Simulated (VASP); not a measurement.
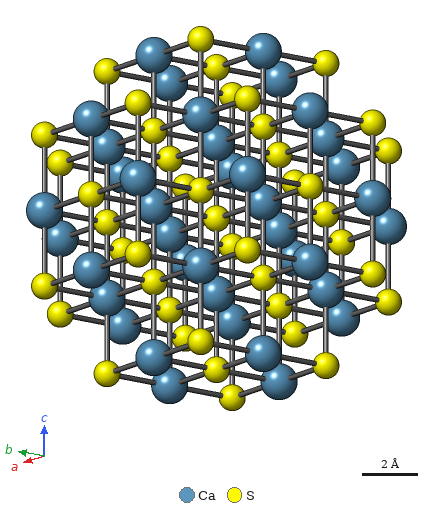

Starting structure of solid CaS (built on the rocksalt type). Style: ball-and-stick. Shown: the conventional cell (4 times the calculation's cell), from a free direction. Lengths and directions refer to the drawn axes.

These are results of DFT, PBEsol, plane waves, PAW in VASP 6.6.1, not measurements.

Input file:
```
--- INCAR
ENCUT = 600.000000
SIGMA = 0.020000
EDIFF = 1.00e-07
EDIFFG = -5.00e-03
GGA = PS
PREC = Accurate
IBRION = 2
ISIF = 3
ISMEAR = -1
NBANDS = 15
NELM = 120
NSW = 40
LASPH = .TRUE.
LCHARG = .FALSE.
LWAVE = .FALSE.
LREAL = .FALSE.

--- KPOINTS
KPOINTS created by Atomic Simulation Environment
0
Gamma
8 8 8
0 0 0

--- POSCAR
Ca S
 1.0000000000000000
     0.0000000000000000    2.8565782364196779    2.8565782364196779
     2.8565782364196779    0.0000000000000000    2.8565782364196779
     2.8565782364196779    2.8565782364196779    0.0000000000000000
 Ca  S
   1   1
Cartesian
  0.0000000000000000  0.0000000000000000 -0.0000000000000000
  2.8565782364196779  2.8565782364196779  2.8565782364196779
```

Command:
```bash
mpirun -np 1 vasp_std
```

Q: What does the optimiser find from here?

A: The atoms keep their places relative to the cell (all moves are under 0.005 Å). The drawn cell changes as follows: a = b = c 5.713 → 5.640 Å (−1.3 %); the volume changes by −3.8 %. Some distances before and after: Ca1–S2 2.857 → 2.820 Å. The space group stays Fm-3m (No. 225).

Final geometry:

```
CELL_PARAMETERS angstrom
0.00000 2.82024 2.82024
2.82024 0.00000 2.82024
2.82024 2.82024 0.00000
ATOMIC_POSITIONS crystal
Ca 0.00000 0.00000 0.00000
S 0.50000 0.50000 0.50000
```

The end point in the same view:

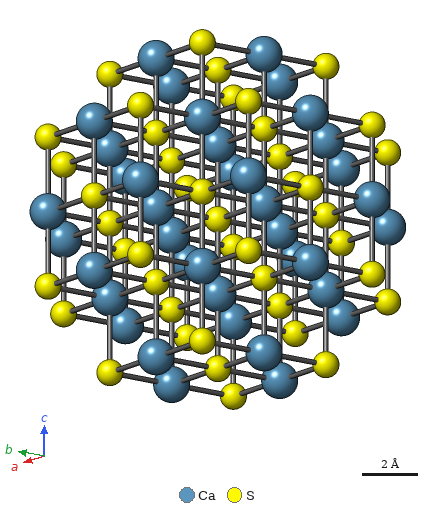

Time and hardware: the PBEsol relaxation behind this (2 atoms in its input) needed 30 s on one MPI rank of Intel Xeon Platinum 8488C. The host was shared with other jobs, which can slow a run.
